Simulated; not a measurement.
**Molecular dynamics, with input and output: Si₂NH₉O (part 1 of 3)**

System: Si₂NH₉O.
Method: RKS B3LYP-D4/6-31G*.

It belongs to a series of runs on one base structure; here: dynamics from the highest image of the converged band. Figures and captions count atoms from 1; the log counts them from 0 in places.

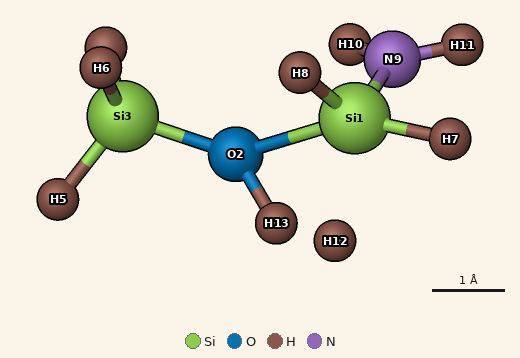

Figure 1. The input geometry (ball-and-stick view, seen at a tilt; atoms are numbered from 1 in the order of the input). Bond lengths as drawn: H–N 1.01 Å, H–O 1.26 Å, H–Si 1.48 to 1.50 Å, N–Si 1.71 Å and O–Si 1.67 to 1.97 Å.

## Input
```yaml
crystal:
  periodic: [false, false, false]
  atoms:
    - { symbol: Si, position_ang: [0.06895, -0.3053, -0.010623] }
    - { symbol: O, position_ang: [-0.448871, -1.060275, 1.735993] }
    - { symbol: Si, position_ang: [-1.43435, -0.565862, 2.989769] }
    - { symbol: H, position_ang: [-2.772864, -1.202159, 2.854376] }
    - { symbol: H, position_ang: [-0.82642, -0.984056, 4.279983] }
    - { symbol: H, position_ang: [-1.61013, 0.912629, 2.992602] }
    - { symbol: H, position_ang: [1.0259, -0.063151, -1.140816] }
    - { symbol: H, position_ang: [-0.305407, 1.060705, 0.43483] }
    - { symbol: "N", position_ang: [-1.00547, -1.379217, -0.795786] }
    - { symbol: H, position_ang: [-1.699827, -1.934202, -0.317119] }
    - { symbol: H, position_ang: [-0.896103, -1.608011, -1.773553] }
    - { symbol: H, position_ang: [1.488253, -0.747839, 0.904202] }
    - { symbol: H, position_ang: [0.799236, -0.974061, 1.574743] }
basis:
  gaussian: { orbitals: "6-31G*" }
hamiltonian:
  xc: b3lyp
  dispersion: d4
md:
  timestep: 0.5
  n_steps: 200
  ensemble: nve
  temperature: 100.0
  initial_velocities: maxwell_boltzmann
  seed: 4470
```

Machine: 2 threads of Arm Neoverse V2, 24 GiB of memory available, shared host.

Launched with:
```bash
dft run input.yaml --threads 2 --pin off --max-ram 3072MiB --backend cpu --events-out ev --progress --plain --runs-dir out
```

## The program's output
```
Engine: dft, aarch64-unknown-linux-gnu
Functional definition: B3LYP
  parameter a0 = 0.2
  parameter ax = 0.72
  parameter ac = 0.81
  exchange = (1 - a0 - ax)*slater_x + ax*b88_x + a0*exact_x
  correlation = (1 - ac)*vwn_rpa_c + ac*lyp_c
955 factors; integrals over basis functions are off by at most 7.5e-4 eV
mean field evaluation 1: about -19429.2424 eV, gradient 7.1e1 eV
mean field evaluation 2: about -19405.6129 eV, gradient 1.3e2 eV
mean field evaluation 4: about -19438.2843 eV, gradient 9.2e0 eV
mean field evaluation 8: about -19438.4654 eV, gradient 4.3e-2 eV
mean field -19438.46537535 eV, -714.3504266791 hartree, gradient 4.2e-5 eV, S^2 0.000000; 0 other end points of the search recorded, 0 dependent functions left out
the calculation of the forces begins
reference -19438.46565339 eV, -714.3504368970 hartree; 26, 26 occupied and 60, 60 virtual orbitals, 955 factors
md step     0: t =     0.00 fs  T =   100.0 K  F+E_penalty+E_count = -19438.89432013 eV  E_kin = 0.142186 eV  conserved = -19438.75213413 eV  (24 SCF iters)
these checks for a lower state are left out or cut short: starts, cluster_reference, orbital_swaps, neighbouring_geometries, increment
955 factors; integrals over basis functions are off by at most 7.6e-4 eV
mean field evaluation 16: about -19438.4630 eV, gradient 4.6e-1 eV
mean field -19438.46395952 eV, -714.3503746484 hartree, gradient 1.0e-5 eV, S^2 0.000000; 0 other end points of the search recorded, 0 dependent functions left out
the calculation of the forces begins
reference -19438.46423747 eV, -714.3503848628 hartree; 26, 26 occupied and 60, 60 virtual orbitals, 955 factors
md step     1: t =     0.50 fs  T =    99.2 K  F+E_penalty+E_count = -19438.89312893 eV  E_kin = 0.141003 eV  conserved = -19438.75212620 eV  (24 SCF iters)
[... from here on the SCF iterations and repeated set-up lines of each step are left out, up to the last step ...]
md step     2: t =     1.00 fs  T =    96.9 K  F+E_penalty+E_count = -19438.88981167 eV  E_kin = 0.137710 eV  conserved = -19438.75210150 eV  (24 SCF iters)
md step     3: t =     1.50 fs  T =    93.3 K  F+E_penalty+E_count = -19438.88476350 eV  E_kin = 0.132700 eV  conserved = -19438.75206377 eV  (24 SCF iters)
md step     4: t =     2.00 fs  T =    89.0 K  F+E_penalty+E_count = -19438.87858437 eV  E_kin = 0.126565 eV  conserved = -19438.75201935 eV  (24 SCF iters)
md step     5: t =     2.50 fs  T =    84.4 K  F+E_penalty+E_count = -19438.87197906 eV  E_kin = 0.120003 eV  conserved = -19438.75197564 eV  (24 SCF iters)
md step     6: t =     3.00 fs  T =    80.0 K  F+E_penalty+E_count = -19438.86563938 eV  E_kin = 0.113700 eV  conserved = -19438.75193962 eV  (24 SCF iters)
md step     7: t =     3.50 fs  T =    76.1 K  F+E_penalty+E_count = -19438.86013615 eV  E_kin = 0.108220 eV  conserved = -19438.75191581 eV  (23 SCF iters)
md step     8: t =     4.00 fs  T =    73.1 K  F+E_penalty+E_count = -19438.85584815 eV  E_kin = 0.103943 eV  conserved = -19438.75190507 eV  (24 SCF iters)
md step     9: t =     4.50 fs  T =    71.1 K  F+E_penalty+E_count = -19438.85294504 eV  E_kin = 0.101039 eV  conserved = -19438.75190565 eV  (23 SCF iters)
md step    10: t =     5.00 fs  T =    70.0 K  F+E_penalty+E_count = -19438.85142126 eV  E_kin = 0.099509 eV  conserved = -19438.75191242 eV  (23 SCF iters)
md step    11: t =     5.50 fs  T =    69.8 K  F+E_penalty+E_count = -19438.85117314 eV  E_kin = 0.099254 eV  conserved = -19438.75191937 eV  (24 SCF iters)
md step    12: t =     6.00 fs  T =    70.5 K  F+E_penalty+E_count = -19438.85209353 eV  E_kin = 0.100173 eV  conserved = -19438.75192046 eV  (24 SCF iters)
md step    13: t =     6.50 fs  T =    71.9 K  F+E_penalty+E_count = -19438.85416505 eV  E_kin = 0.102253 eV  conserved = -19438.75191167 eV  (24 SCF iters)
md step    14: t =     7.00 fs  T =    74.3 K  F+E_penalty+E_count = -19438.85753193 eV  E_kin = 0.105642 eV  conserved = -19438.75189002 eV  (24 SCF iters)
md step    15: t =     7.50 fs  T =    77.9 K  F+E_penalty+E_count = -19438.86254787 eV  E_kin = 0.110693 eV  conserved = -19438.75185456 eV  (26 SCF iters)
md step    16: t =     8.00 fs  T =    83.0 K  F+E_penalty+E_count = -19438.86979534 eV  E_kin = 0.117989 eV  conserved = -19438.75180639 eV  (27 SCF iters)
md step    17: t =     8.50 fs  T =    90.3 K  F+E_penalty+E_count = -19438.88007584 eV  E_kin = 0.128327 eV  conserved = -19438.75174913 eV  (26 SCF iters)
md step    18: t =     9.00 fs  T =   100.3 K  F+E_penalty+E_count = -19438.89436199 eV  E_kin = 0.142671 eV  conserved = -19438.75169094 eV  (27 SCF iters)
md step    19: t =     9.50 fs  T =   114.0 K  F+E_penalty+E_count = -19438.91368601 eV  E_kin = 0.162039 eV  conserved = -19438.75164733 eV  (26 SCF iters)
md step    20: t =    10.00 fs  T =   131.7 K  F+E_penalty+E_count = -19438.93892496 eV  E_kin = 0.187280 eV  conserved = -19438.75164517 eV  (25 SCF iters)
md step    21: t =    10.50 fs  T =   153.8 K  F+E_penalty+E_count = -19438.97043325 eV  E_kin = 0.218709 eV  conserved = -19438.75172397 eV  (26 SCF iters)
md step    22: t =    11.00 fs  T =   179.7 K  F+E_penalty+E_count = -19439.00750700 eV  E_kin = 0.255576 eV  conserved = -19438.75193131 eV  (26 SCF iters)
md step    23: t =    11.50 fs  T =   207.8 K  F+E_penalty+E_count = -19439.04777897 eV  E_kin = 0.295482 eV  conserved = -19438.75229714 eV  (26 SCF iters, 3 dispersion substeps)
md step    24: t =    12.00 fs  T =   235.0 K  F+E_penalty+E_count = -19439.08693398 eV  E_kin = 0.334158 eV  conserved = -19438.75277606 eV  (26 SCF iters, 3 dispersion substeps)
md step    25: t =    12.50 fs  T =   257.7 K  F+E_penalty+E_count = -19439.11957081 eV  E_kin = 0.366398 eV  conserved = -19438.75317261 eV  (26 SCF iters, 3 dispersion substeps)
md step    26: t =    13.00 fs  T =   273.6 K  F+E_penalty+E_count = -19439.14216228 eV  E_kin = 0.389020 eV  conserved = -19438.75314250 eV  (26 SCF iters, 3 dispersion substeps)
md step    27: t =    13.50 fs  T =   285.1 K  F+E_penalty+E_count = -19439.15778385 eV  E_kin = 0.405344 eV  conserved = -19438.75244029 eV  (26 SCF iters, 3 dispersion substeps)
md step    28: t =    14.00 fs  T =   300.6 K  F+E_penalty+E_count = -19439.17881593 eV  E_kin = 0.427430 eV  conserved = -19438.75138589 eV  (26 SCF iters, 3 dispersion substeps)
md step    29: t =    14.50 fs  T =   330.9 K  F+E_penalty+E_count = -19439.22146094 eV  E_kin = 0.470531 eV  conserved = -19438.75093025 eV  (25 SCF iters, 3 dispersion substeps)
md step    30: t =    15.00 fs  T =   380.1 K  F+E_penalty+E_count = -19439.29215251 eV  E_kin = 0.540394 eV  conserved = -19438.75175892 eV  (25 SCF iters, 3 dispersion substeps)
md step    31: t =    15.50 fs  T =   439.6 K  F+E_penalty+E_count = -19439.37841039 eV  E_kin = 0.625011 eV  conserved = -19438.75339907 eV  (26 SCF iters, 3 dispersion substeps)
md step    32: t =    16.00 fs  T =   493.1 K  F+E_penalty+E_count = -19439.45577641 eV  E_kin = 0.701069 eV  conserved = -19438.75470714 eV  (26 SCF iters, 3 dispersion substeps)
md step    33: t =    16.50 fs  T =   526.9 K  F+E_penalty+E_count = -19439.50420888 eV  E_kin = 0.749196 eV  conserved = -19438.75501240 eV  (25 SCF iters, 3 dispersion substeps)
md step    34: t =    17.00 fs  T =   537.3 K  F+E_penalty+E_count = -19439.51834659 eV  E_kin = 0.763917 eV  conserved = -19438.75442969 eV  (26 SCF iters, 3 dispersion substeps)
md step    35: t =    17.50 fs  T =   529.6 K  F+E_penalty+E_count = -19439.50650213 eV  E_kin = 0.753072 eV  conserved = -19438.75343030 eV  (25 SCF iters, 3 dispersion substeps)
md step    36: t =    18.00 fs  T =   514.4 K  F+E_penalty+E_count = -19439.48389325 eV  E_kin = 0.731459 eV  conserved = -19438.75243394 eV  (26 SCF iters, 3 dispersion substeps)
md step    37: t =    18.50 fs  T =   502.5 K  F+E_penalty+E_count = -19439.46613818 eV  E_kin = 0.714453 eV  conserved = -19438.75168470 eV  (25 SCF iters, 3 dispersion substeps)
md step    38: t =    19.00 fs  T =   502.1 K  F+E_penalty+E_count = -19439.46520289 eV  E_kin = 0.713911 eV  conserved = -19438.75129153 eV  (26 SCF iters, 3 dispersion substeps)
md step    39: t =    19.50 fs  T =   517.7 K  F+E_penalty+E_count = -19439.48744831 eV  E_kin = 0.736154 eV  conserved = -19438.75129388 eV  (26 SCF iters, 3 dispersion substeps)
md step    40: t =    20.00 fs  T =   549.4 K  F+E_penalty+E_count = -19439.53286747 eV  E_kin = 0.781167 eV  conserved = -19438.75170043 eV  (24 SCF iters, 3 dispersion substeps)
md step    41: t =    20.50 fs  T =   592.5 K  F+E_penalty+E_count = -19439.59494873 eV  E_kin = 0.842461 eV  conserved = -19438.75248770 eV  (26 SCF iters, 3 dispersion substeps)
md step    42: t =    21.00 fs  T =   638.4 K  F+E_penalty+E_count = -19439.66119936 eV  E_kin = 0.907646 eV  conserved = -19438.75355360 eV  (26 SCF iters, 3 dispersion substeps)
md step    43: t =    21.50 fs  T =   675.5 K  F+E_penalty+E_count = -19439.71504577 eV  E_kin = 0.960417 eV  conserved = -19438.75462926 eV  (26 SCF iters, 3 dispersion substeps)
md step    44: t =    22.00 fs  T =   692.9 K  F+E_penalty+E_count = -19439.74037266 eV  E_kin = 0.985166 eV  conserved = -19438.75520707 eV  (26 SCF iters, 3 dispersion substeps)
md step    45: t =    22.50 fs  T =   685.5 K  F+E_penalty+E_count = -19439.72942782 eV  E_kin = 0.974744 eV  conserved = -19438.75468380 eV  (24 SCF iters, 3 dispersion substeps)
md step    46: t =    23.00 fs  T =   660.0 K  F+E_penalty+E_count = -19439.69137753 eV  E_kin = 0.938435 eV  conserved = -19438.75294273 eV  (25 SCF iters, 3 dispersion substeps)
md step    47: t =    23.50 fs  T =   634.3 K  F+E_penalty+E_count = -19439.65289336 eV  E_kin = 0.901899 eV  conserved = -19438.75099402 eV  (25 SCF iters, 3 dispersion substeps)
md step    48: t =    24.00 fs  T =   627.6 K  F+E_penalty+E_count = -19439.64272759 eV  E_kin = 0.892290 eV  conserved = -19438.75043760 eV  (24 SCF iters, 3 dispersion substeps)
md step    49: t =    24.50 fs  T =   645.2 K  F+E_penalty+E_count = -19439.66906586 eV  E_kin = 0.917371 eV  conserved = -19438.75169522 eV  (24 SCF iters, 3 dispersion substeps)
md step    50: t =    25.00 fs  T =   675.3 K  F+E_penalty+E_count = -19439.71362182 eV  E_kin = 0.960126 eV  conserved = -19438.75349592 eV  (25 SCF iters, 3 dispersion substeps)
md step    51: t =    25.50 fs  T =   699.7 K  F+E_penalty+E_count = -19439.74927179 eV  E_kin = 0.994818 eV  conserved = -19438.75445341 eV  (25 SCF iters, 3 dispersion substeps)
md step    52: t =    26.00 fs  T =   707.6 K  F+E_penalty+E_count = -19439.76036595 eV  E_kin = 1.006100 eV  conserved = -19438.75426629 eV  (24 SCF iters, 3 dispersion substeps)
md step    53: t =    26.50 fs  T =   699.7 K  F+E_penalty+E_count = -19439.74834657 eV  E_kin = 0.994936 eV  conserved = -19438.75341096 eV  (25 SCF iters, 3 dispersion substeps)
md step    54: t =    27.00 fs  T =   684.4 K  F+E_penalty+E_count = -19439.72550436 eV  E_kin = 0.973064 eV  conserved = -19438.75244046 eV  (25 SCF iters, 3 dispersion substeps)
md step    55: t =    27.50 fs  T =   671.6 K  F+E_penalty+E_count = -19439.70666689 eV  E_kin = 0.954984 eV  conserved = -19438.75168326 eV  (25 SCF iters, 3 dispersion substeps)
md step    56: t =    28.00 fs  T =   669.9 K  F+E_penalty+E_count = -19439.70379169 eV  E_kin = 0.952525 eV  conserved = -19438.75126695 eV  (24 SCF iters, 3 dispersion substeps)
md step    57: t =    28.50 fs  T =   683.9 K  F+E_penalty+E_count = -19439.72359104 eV  E_kin = 0.972369 eV  conserved = -19438.75122198 eV  (24 SCF iters, 3 dispersion substeps)
md step    58: t =    29.00 fs  T =   714.0 K  F+E_penalty+E_count = -19439.76680657 eV  E_kin = 1.015253 eV  conserved = -19438.75155360 eV  (24 SCF iters, 3 dispersion substeps)
md step    59: t =    29.50 fs  T =   756.6 K  F+E_penalty+E_count = -19439.82807663 eV  E_kin = 1.075821 eV  conserved = -19438.75225518 eV  (25 SCF iters, 3 dispersion substeps)
md step    60: t =    30.00 fs  T =   803.8 K  F+E_penalty+E_count = -19439.89617778 eV  E_kin = 1.142913 eV  conserved = -19438.75326511 eV  (24 SCF iters, 3 dispersion substeps)
md step    61: t =    30.50 fs  T =   844.6 K  F+E_penalty+E_count = -19439.95532093 eV  E_kin = 1.200957 eV  conserved = -19438.75436363 eV  (24 SCF iters, 3 dispersion substeps)
md step    62: t =    31.00 fs  T =   867.8 K  F+E_penalty+E_count = -19439.98897375 eV  E_kin = 1.233905 eV  conserved = -19438.75506881 eV  (25 SCF iters, 3 dispersion substeps)
md step    63: t =    31.50 fs  T =   867.0 K  F+E_penalty+E_count = -19439.98742996 eV  E_kin = 1.232696 eV  conserved = -19438.75473391 eV  (24 SCF iters, 3 dispersion substeps)
md step    64: t =    32.00 fs  T =   846.7 K  F+E_penalty+E_count = -19439.95706344 eV  E_kin = 1.203944 eV  conserved = -19438.75311906 eV  (25 SCF iters, 3 dispersion substeps)
md step    65: t =    32.50 fs  T =   823.9 K  F+E_penalty+E_count = -19439.92266392 eV  E_kin = 1.171518 eV  conserved = -19438.75114635 eV  (24 SCF iters, 3 dispersion substeps)
md step    66: t =    33.00 fs  T =   817.7 K  F+E_penalty+E_count = -19439.91320180 eV  E_kin = 1.162702 eV  conserved = -19438.75049953 eV  (25 SCF iters, 3 dispersion substeps)
md step    67: t =    33.50 fs  T =   834.4 K  F+E_penalty+E_count = -19439.93810696 eV  E_kin = 1.186361 eV  conserved = -19438.75174558 eV  (24 SCF iters, 3 dispersion substeps)
md step    68: t =    34.00 fs  T =   862.2 K  F+E_penalty+E_count = -19439.97948476 eV  E_kin = 1.225880 eV  conserved = -19438.75360479 eV  (24 SCF iters, 3 dispersion substeps)
md step    69: t =    34.50 fs  T =   882.8 K  F+E_penalty+E_count = -19440.00977269 eV  E_kin = 1.255184 eV  conserved = -19438.75458892 eV  (25 SCF iters, 3 dispersion substeps)
md step    70: t =    35.00 fs  T =   885.4 K  F+E_penalty+E_count = -19440.01328739 eV  E_kin = 1.258912 eV  conserved = -19438.75437533 eV  (25 SCF iters, 3 dispersion substeps)
md step    71: t =    35.50 fs  T =   871.1 K  F+E_penalty+E_count = -19439.99211679 eV  E_kin = 1.238625 eV  conserved = -19438.75349145 eV  (25 SCF iters, 3 dispersion substeps)
md step    72: t =    36.00 fs  T =   848.6 K  F+E_penalty+E_count = -19439.95916853 eV  E_kin = 1.206639 eV  conserved = -19438.75252930 eV  (24 SCF iters, 3 dispersion substeps)
md step    73: t =    36.50 fs  T =   828.1 K  F+E_penalty+E_count = -19439.92927928 eV  E_kin = 1.177464 eV  conserved = -19438.75181549 eV  (25 SCF iters, 3 dispersion substeps)
md step    74: t =    37.00 fs  T =   817.5 K  F+E_penalty+E_count = -19439.91380438 eV  E_kin = 1.162349 eV  conserved = -19438.75145570 eV  (25 SCF iters, 3 dispersion substeps)
md step    75: t =    37.50 fs  T =   820.8 K  F+E_penalty+E_count = -19439.91855721 eV  E_kin = 1.167093 eV  conserved = -19438.75146457 eV  (24 SCF iters, 3 dispersion substeps)
md step    76: t =    38.00 fs  T =   838.0 K  F+E_penalty+E_count = -19439.94335115 eV  E_kin = 1.191506 eV  conserved = -19438.75184481 eV  (25 SCF iters, 3 dispersion substeps)
md step    77: t =    38.50 fs  T =   864.6 K  F+E_penalty+E_count = -19439.98196021 eV  E_kin = 1.229369 eV  conserved = -19438.75259072 eV  (24 SCF iters, 3 dispersion substeps)
md step    78: t =    39.00 fs  T =   892.4 K  F+E_penalty+E_count = -19440.02245068 eV  E_kin = 1.268836 eV  conserved = -19438.75361441 eV  (24 SCF iters, 3 dispersion substeps)
md step    79: t =    39.50 fs  T =   910.4 K  F+E_penalty+E_count = -19440.04901824 eV  E_kin = 1.294412 eV  conserved = -19438.75460642 eV  (25 SCF iters, 3 dispersion substeps)
md step    80: t =    40.00 fs  T =   908.9 K  F+E_penalty+E_count = -19440.04725916 eV  E_kin = 1.292311 eV  conserved = -19438.75494830 eV  (25 SCF iters, 3 dispersion substeps)
md step    81: t =    40.50 fs  T =   885.9 K  F+E_penalty+E_count = -19440.01364264 eV  E_kin = 1.259661 eV  conserved = -19438.75398134 eV  (25 SCF iters, 3 dispersion substeps)
md step    82: t =    41.00 fs  T =   852.8 K  F+E_penalty+E_count = -19439.96444036 eV  E_kin = 1.212588 eV  conserved = -19438.75185267 eV  (24 SCF iters, 3 dispersion substeps)
md step    83: t =    41.50 fs  T =   831.2 K  F+E_penalty+E_count = -19439.93201111 eV  E_kin = 1.181902 eV  conserved = -19438.75010958 eV  (24 SCF iters, 3 dispersion substeps)
md step    84: t =    42.00 fs  T =   838.0 K  F+E_penalty+E_count = -19439.94188492 eV  E_kin = 1.191463 eV  conserved = -19438.75042149 eV  (24 SCF iters, 3 dispersion substeps)
md step    85: t =    42.50 fs  T =   870.0 K  F+E_penalty+E_count = -19439.98951072 eV  E_kin = 1.237038 eV  conserved = -19438.75247281 eV  (24 SCF iters, 3 dispersion substeps)
md step    86: t =    43.00 fs  T =   907.4 K  F+E_penalty+E_count = -19440.04460004 eV  E_kin = 1.290211 eV  conserved = -19438.75438902 eV  (24 SCF iters, 3 dispersion substeps)
md step    87: t =    43.50 fs  T =   930.2 K  F+E_penalty+E_count = -19440.07751638 eV  E_kin = 1.322553 eV  conserved = -19438.75496363 eV  (24 SCF iters, 3 dispersion substeps)
md step    88: t =    44.00 fs  T =   930.7 K  F+E_penalty+E_count = -19440.07774019 eV  E_kin = 1.323378 eV  conserved = -19438.75436210 eV  (25 SCF iters, 3 dispersion substeps)
md step    89: t =    44.50 fs  T =   914.0 K  F+E_penalty+E_count = -19440.05292379 eV  E_kin = 1.299626 eV  conserved = -19438.75329746 eV  (24 SCF iters, 3 dispersion substeps)
md step    90: t =    45.00 fs  T =   890.7 K  F+E_penalty+E_count = -19440.01881227 eV  E_kin = 1.266496 eV  conserved = -19438.75231664 eV  (25 SCF iters, 3 dispersion substeps)
md step    91: t =    45.50 fs  T =   871.4 K  F+E_penalty+E_count = -19439.99065093 eV  E_kin = 1.238987 eV  conserved = -19438.75166408 eV  (24 SCF iters, 3 dispersion substeps)
md step    92: t =    46.00 fs  T =   863.3 K  F+E_penalty+E_count = -19439.97890576 eV  E_kin = 1.227508 eV  conserved = -19438.75139785 eV  (25 SCF iters, 3 dispersion substeps)
md step    93: t =    46.50 fs  T =   869.6 K  F+E_penalty+E_count = -19439.98795260 eV  E_kin = 1.236440 eV  conserved = -19438.75151240 eV  (25 SCF iters, 3 dispersion substeps)
md step    94: t =    47.00 fs  T =   889.0 K  F+E_penalty+E_count = -19440.01597909 eV  E_kin = 1.263986 eV  conserved = -19438.75199293 eV  (25 SCF iters, 3 dispersion substeps)
md step    95: t =    47.50 fs  T =   916.0 K  F+E_penalty+E_count = -19440.05526432 eV  E_kin = 1.302466 eV  conserved = -19438.75279816 eV  (25 SCF iters, 3 dispersion substeps)
md step    96: t =    48.00 fs  T =   941.9 K  F+E_penalty+E_count = -19440.09307192 eV  E_kin = 1.339291 eV  conserved = -19438.75378120 eV  (25 SCF iters, 3 dispersion substeps)
md step    97: t =    48.50 fs  T =   956.3 K  F+E_penalty+E_count = -19440.11431597 eV  E_kin = 1.359735 eV  conserved = -19438.75458064 eV  (25 SCF iters, 3 dispersion substeps)
md step    98: t =    49.00 fs  T =   951.4 K  F+E_penalty+E_count = -19440.10743010 eV  E_kin = 1.352813 eV  conserved = -19438.75461675 eV  (25 SCF iters, 3 dispersion substeps)
md step    99: t =    49.50 fs  T =   928.0 K  F+E_penalty+E_count = -19440.07297131 eV  E_kin = 1.319510 eV  conserved = -19438.75346160 eV  (24 SCF iters, 3 dispersion substeps)
md step   100: t =    50.00 fs  T =   898.5 K  F+E_penalty+E_count = -19440.02908898 eV  E_kin = 1.277520 eV  conserved = -19438.75156851 eV  (25 SCF iters, 3 dispersion substeps)
md step   101: t =    50.50 fs  T =   881.6 K  F+E_penalty+E_count = -19440.00386475 eV  E_kin = 1.253446 eV  conserved = -19438.75041831 eV  (24 SCF iters, 3 dispersion substeps)
md step   102: t =    51.00 fs  T =   888.2 K  F+E_penalty+E_count = -19440.01396732 eV  E_kin = 1.262856 eV  conserved = -19438.75111144 eV  (24 SCF iters, 3 dispersion substeps)
```

The B3LYP-D4/6-31G* dynamics run behind this (13 atoms in its input) took 6.6 min of wall time on 2 threads of Arm Neoverse V2. The machine was shared with other jobs. The program was a development build.
